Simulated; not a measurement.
# What relaxation does to 74SiO₂–15ZnO–11Na₂O (mol %) glass

A 74SiO₂–15ZnO–11Na₂O (mol %) glass at 2.71 g/cm³. 77 atoms were held at 4000 K as a melt, then quenched to 300 K at 50 K/ps, with the pair potential of Pedone and co-workers (2006). After that the atoms were relaxed with PBE in the fixed cell. The plots compare the cell that the potential left with the relaxed one, as smoothed shares.

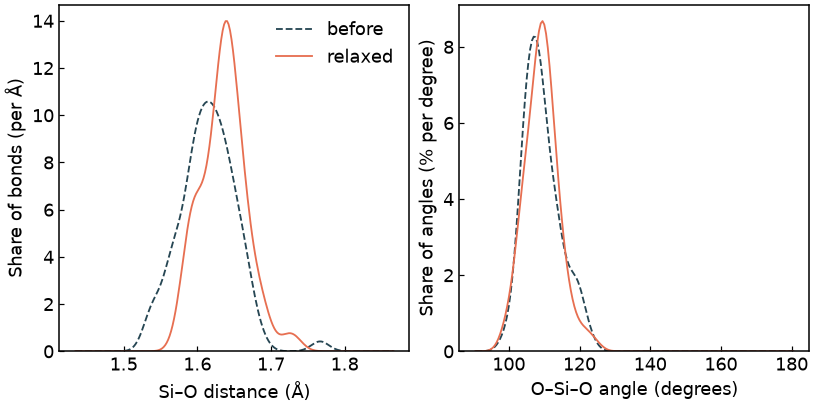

The mean Si–O bond goes from 1.615 to 1.636 Å, and its spread from 0.038 to 0.031 Å. The O–Si–O angles average 109.3° before and 109.4° after, with standard deviations of 5.1° and 4.7°. The relaxation frees 44 meV per atom. No Si atom changes its number of O neighbours.

Values given without a source come from calculations.

Measured cost of the runs behind these results (PBE, Na6Zn4Si20O47, 77 atoms, k-mesh 1×1×1, cutoff 420 eV), all on 4 threads of Arm Neoverse V2, shared host:

| run | wall time |
| --- | --- |
| SCF | 7 s |
| relaxation of atoms | 69 s |
